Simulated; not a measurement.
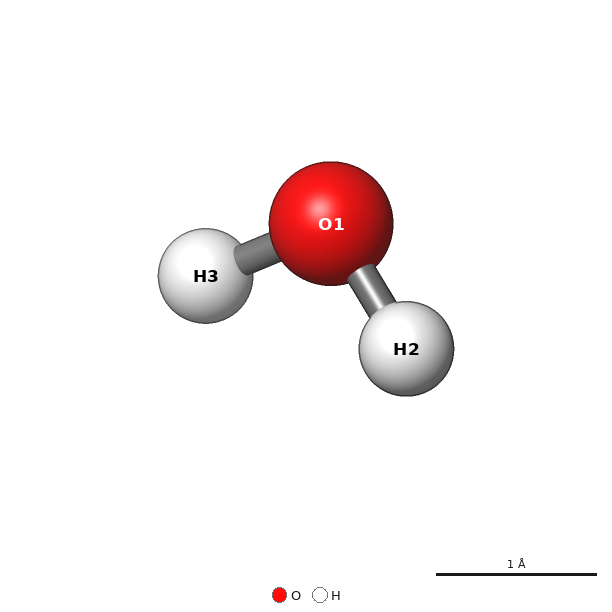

The view is orthographic, and the bar gives the scale. Computed geometry: PBE0-D4/def2-TZVP optimisation. No frequency run is at hand to confirm it as a minimum.

Reconstruct the coordinates (Å) as seen: x to the right, y up, z towards the viewer, origin at the mean of the atomic positions.

```xyz
3
H2O
O    0.10   0.37   0.05
H    0.58  -0.41   0.34
H   -0.68   0.04  -0.39
```

Cost: the PBE0-D4/def2-TZVP relaxation behind this (3 atoms in its input) took 0.65 s (wall time) on 4 threads of Arm Neoverse V1. The host was shared with other jobs. The program was a development build.
